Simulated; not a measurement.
**C on a two-dimensional sheet of NbSeS of the 1H type: a line through an energy map**

How does the energy of C on a two-dimensional sheet of NbSeS of the 1H type (3 atoms of substrate and one adsorbate in a 1 × 1 cell) vary with height of C4 above the plane of S2, at position of C4 along the long diagonal of the hexagonal surface cell, from above S2 = 4.55 Å?

Method: DFT PBE+D3(BJ), scalar-relativistic, plane waves, PAW.

29 further runs of the same task are left out: 29 set aside as unsound or not needed.

### 1 The starting structure

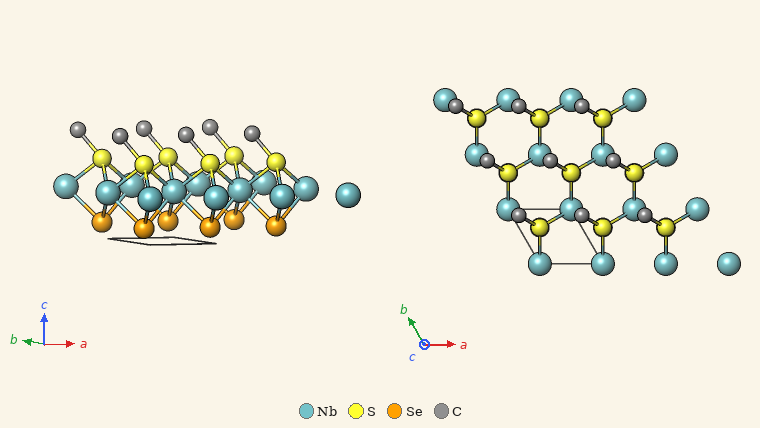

The starting structure, seen from the side (left, normal up) and from above (right) (niobium teal, sulfur yellow, selenium orange, carbon grey; 3×3 surface cells (two deep in side views), with atoms on the cell's edges repeated; the outline under the slab is one cell, and the vacuum is left out).

Structure file:

```
CELL_PARAMETERS angstrom
3.37737 0.00000 0.00000
-1.68868 2.92489 0.00000
0.00000 0.00000 20.24271
ATOMIC_POSITIONS crystal
Nb 0.00000 0.00000 0.28331
S 0.33333 0.66667 0.35779
Se 0.33333 0.66667 0.19760
C 0.11111 0.88889 0.42695
```

This is the geometry of the first run shown, built on a cell relaxed beforehand with the same method.

### 2 The scan

Atoms count from 1 in the order of the input.

C is moved along a line over the surface and along the normal, above a rigid substrate.

First coordinate, position of C4 along the long diagonal of the hexagonal surface cell, from above S2: 9 values from 0.00 to 5.20 Å, periodic. Second coordinate, height of C4 above the plane of S2: 8 values from −0.30 to 3.57 Å.

Nothing else is relaxed. Points are written as (first, second).

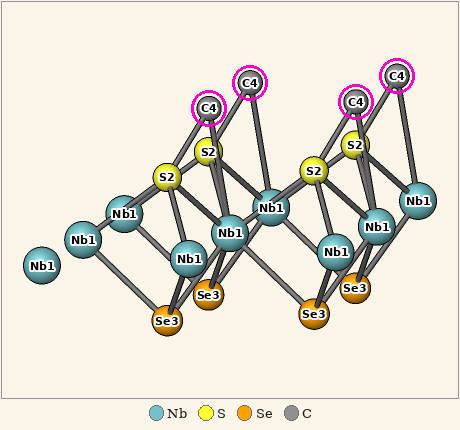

The geometry at (4.55 Å, 1.40 Å). Rings mark the moved atoms.

### 3 The run at (4.55 Å, 1.40 Å)

The cell repeats along c, and a dipole correction in the vacuum removes the field between the copies.

input.yaml reads:

```yaml
crystal:
  lattice:
    - [3.3773692121, 0.0, 0.0]
    - [-1.688684606, 2.9248875357, 0.0]
    - [0.0, 0.0, 20.2427109261]
  atoms:
    - { symbol: Nb, position: [0.0, 0.0, 0.2833078999] }
    - { symbol: S, position: [0.3333333333, 0.6666666667, 0.3577935264] }
    - { symbol: Se, position: [0.3333333333, 0.6666666667, 0.1976019919] }
    - { symbol: C, position: [1.1111111111, -0.1111111111, 0.4269542236], spin: 2.0 }
basis:
  ecutwfc: 420
kpoints:
  mp_grid: { grid: [9, 9, 1] }
hamiltonian:
  xc: pbe
  dispersion: d3bj
scf:
  occupations: { method: gaussian, width: 0.1 }
output:
  forces: true
  eigenvalues: true
  populations: true
magnetization:
  spin_polarized: true
efield:
  axis: 3
  dipole_correction: true
  ramp_width: 0.04
```

Started as:

```bash
$ dft run input.yaml --threads 1 --pin off --max-ram 3072MiB --backend cpu --events-out ev --progress --plain --runs-dir out
```

Log, shortened:

```text
Warning: RAYON_NUM_THREADS=1 ignored (pool sized by the plan → 1); use --threads N
[...]
Pseudopotentials: kind: paw
Pseudopotential: Nb, paw, valence charge 13, recommended cutoff 420 eV (normal), Nb.paw
Pseudopotential: S, paw, valence charge 6, recommended cutoff 420 eV (normal), S.paw
Pseudopotential: Se, paw, valence charge 16, recommended cutoff 420 eV (normal), Se.paw
Pseudopotential: C, paw, valence charge 4, recommended cutoff 420 eV (normal), C.paw
Functional definition: PBE
[...]
Crystal: 4 atoms, lattice volume = 199.966 Å³
Basis set: ecut = 420 eV, 3919 PW (Γ), exchange–correlation on 48×48×288 points (8 copies of the dense FFT grid, shifted against one another)
Bands: 25, of which v1, the nominal top of the filled ones, is band 20 counted from 1 (19 counted from 0)
Symmetry: 2 space group operations
k-points: 25 of 81 (time reversal used)
[...]
Starting moments: Σ|m| = 2 μB on 1 of 4 sites
[...]
SCF iter   1: F=—  HF=-11173.941426 eV  |F-HF|=—  |Δ(HF+E_count)|=         —  Δρ=2.31e-2 (↑2.19e-2 ↓2.31e-2)  dr2=4.42e0  dr2_m=2.95e-1  M=0.977 μB ∫|m|=1.167 μB  β_m=0.59  ethr=3.10e-3  p=-0.000 e·Å  D=-8.14e-6 V/Å  ΔV_dip=0.00 eV  dr2_dipole=3.77e-3  V_vac-E_F(+/−)=5.35/5.35 eV  [...]
spin=Collinear: LDOS preconditioning applied to the charge; magnetization (m = ρ↑ − ρ↓) channel mixes plain (no charge-response kernel on spin).
[...]
SCF converged after 12 iterations
Magnetization: 0.9933 μB (19.9967 up, 19.0033 down)
Absolute magnetization: 1.0628 μB (∫|ρ↑−ρ↓|, with the PAW one-centre terms)
Spin contamination: 0.0193 ħ² per cell (⟨S²⟩ above its minimum at these occupations)
Per-site moments (μB) at R_I (Å): [(0.042656153288520265, 1.016763660955334), (0.0016430487097698816, 0.7880661139614905), (0.011330510574083864, 1.076629324711468), (0.52082347745434, 0.7880661139614905)]
Free energy (F): -11173.076203 eV
[...]
E sigma→0 (E₀):  -11173.075245 eV
Entropy (-TS):   -0.001916 eV (-0.479 meV/atom)
Fermi energy:    0.347190 eV
Dipole field:    D = -0.036776 V/Å  (p = -0.040640 e·Å, saw-weighted, corrected)
Work function:   Φ+ = 5.5760 eV   Φ− = 4.8315 eV
Levels:          The Fermi level and band energies are counted from a zero that moves with the ramp; work functions are not
[...]
--- Forces (eV/Å), atoms counted from 1 ---
  atom   1  Nb    -0.17075286     0.09858421     0.33131957
  atom   2  S     -0.85729058     0.49495695     1.60868736
  atom   3  Se     0.05886024    -0.03398297     0.17797675
  atom   4  C      0.96919754    -0.55956646    -2.11799419
[...]
--- Band table (eV; the first three rows and the last of 50) ---
[... band rows left out ...]
[...]
--- Löwdin populations: 4 sites ---
  site symbol       q [e]    m [muB]
     0     Nb     12.7847     0.0561
     1      S      5.6437    -0.0379
     2     Se     16.0646     0.0254
     3      C      4.2631     0.9194
  spilling = 0.006254 (of n_electrons = 39.000000)
```

Wall time 25 s (1 thread of Intel Xeon Platinum 8488C (Sapphire Rapids), shared host); peak memory 0.6 GiB.

Read from this run: work function 5.58 eV (top face), 4.83 eV (bottom face); dipole along +c -0.041 e·Å per cell.

### 4 The run at (4.55 Å, 1.97 Å)

Changes to input.yaml since step 3:

```diff
@@ -9,3 +9,3 @@
     - { symbol: Se, position: [0.3333333333, 0.6666666667, 0.1976019919] }
-    - { symbol: C, position: [1.1111111111, -0.1111111111, 0.4269542236], spin: 2.0 }
+    - { symbol: C, position: [1.1111111111, -0.1111111111, 0.4551125074], spin: 2.0 }
 basis:
@@ -23,2 +23,6 @@
   populations: true
+  write_density: true
+  write_potential: true
+  elf: true
+  volumetric_format: npy
 magnetization:
```

Started as:

```bash
$ dft run input.yaml --threads 1 --pin off --max-ram 3072MiB --backend cpu --events-out ev --progress --plain --runs-dir out
```

Log, shortened:

```text
Warning: RAYON_NUM_THREADS=1 ignored (pool sized by the plan → 1); use --threads N
[...]
[... 6 set-up lines as earlier in the session ...]
[...]
Crystal: 4 atoms, lattice volume = 199.966 Å³
Basis set: ecut = 420 eV, 3919 PW (Γ), exchange–correlation on 48×48×288 points (8 copies of the dense FFT grid, shifted against one another)
Bands: 25, of which v1, the nominal top of the filled ones, is band 20 counted from 1 (19 counted from 0)
[... 1 set-up line as earlier in the session ...]
k-points: 25 of 81 (time reversal used)
[...]
Starting moments: Σ|m| = 2 μB on 1 of 4 sites
[...]
WARN: The output density's exchange-correlation potential varies sharply where the density is thin. Do not read a vacuum level from v_tot or v_xc, or from such a field of the output density. On a cell that repeats whose density bears no net charge and no dipole along the vacuum's axis use [...]
Per-site moments (μB) at R_I (Å): [(-0.12558515843032395, 1.016763660955334), (-0.0022616875603397465, 0.9736022494787061), (-0.005578422164317037, 1.076629324711468), (0.967712923672335, 0.9736022494787061)]
Free energy (F): -11171.816877 eV
[...]
E sigma→0 (E₀):  -11171.806755 eV
Entropy (-TS):   -0.020245 eV (-5.061 meV/atom)
Fermi energy:    -0.027876 eV
Dipole field:    D = -0.012865 V/Å  (p = -0.014217 e·Å, saw-weighted, corrected)
Work function:   Φ+ = 5.6404 eV   Φ− = 5.3799 eV
Levels:          The Fermi level and band energies are counted from a zero that moves with the ramp; work functions are not
[...]
--- Forces (eV/Å), atoms counted from 1 ---
  atom   1  Nb    -0.13855248     0.07999331     0.10316835
  atom   2  S     -0.68223653     0.39388944     1.41610007
  atom   3  Se     0.00973246    -0.00561904     0.15947297
  atom   4  C      0.81104476    -0.46825691    -1.67871015
[...]
--- Band table (eV; the first three rows and the last of 50) ---
[... band rows left out ...]
[...]
--- Löwdin populations: 4 sites ---
  site symbol       q [e]    m [muB]
     0     Nb     12.7181    -0.2348
     1      S      5.9212    -0.0283
     2     Se     16.0698    -0.0042
     3      C      4.1012     1.3640
  spilling = 0.004863 (of n_electrons = 39.000000)
```

Wall time 30 s (1 thread of Intel Xeon Platinum 8488C (Sapphire Rapids), shared host); peak memory 0.6 GiB.

Read from this run: work function 5.64 eV (top face), 5.38 eV (bottom face); dipole along +c -0.014 e·Å per cell.

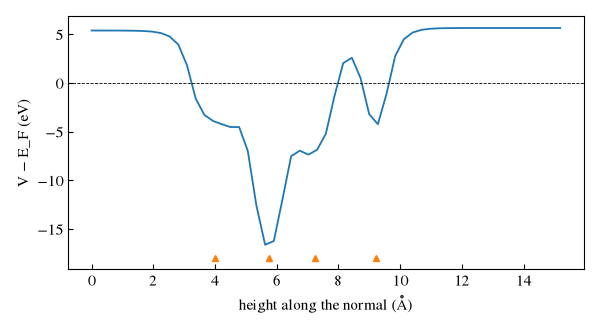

Plane-averaged electrostatic potential energy of an electron across the slab, counted from the Fermi level; triangles mark the atomic planes. The flat parts are the vacuum levels.

By site:

```
atom  moment in the atom's sphere (μB)  Löwdin electrons
 Nb1                             -0.13             12.72
  S2                              0.00              5.92
 Se3                             -0.01             16.07
  C4                              0.97              4.10
```

The Löwdin counts miss 0.19 of the 39 electrons, which the atomic orbitals do not span, so they are no charges.

Axes a, b and c in the maps are those of this run's conventional cell (a, b, c = 5.850, 3.377, 20.243 Å).

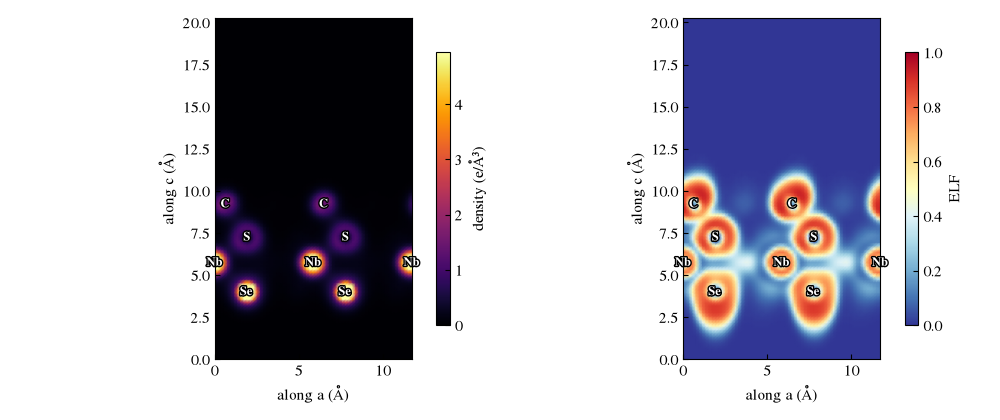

Density (left) and ELF (right) in a lattice plane of the grid's cell (edges 5.85 and 20.24 Å, at 0.000 of the third edge), which holds Nb and S and Se and C. Only atoms in the plane are labelled; the density scale stops at 4.93 e/Å³. Both are smooth fields of the valence electrons: close to the nuclei they are not physical.

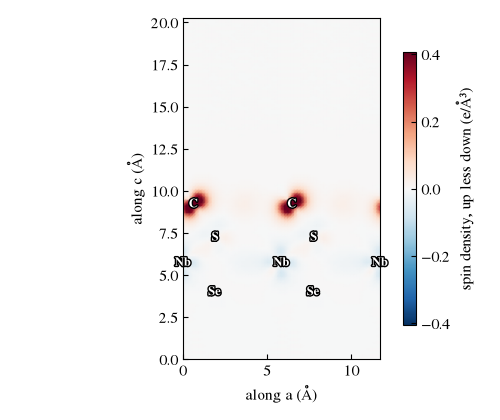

Spin density in a lattice plane of the grid's cell (edges 5.85 and 20.24 Å, at 0.000 of the third edge), which holds Nb and S and Se and C.

The highest ELF values outside the cores: 0.93 beside C, off the lines to its neighbours, 0.8 Å from C; 0.89 beside S, off the lines to its neighbours, 0.9 Å from S; 0.89 beside Se, off the lines to its neighbours, 1.0 Å from Se.

(Continued in part 2 of 2.)
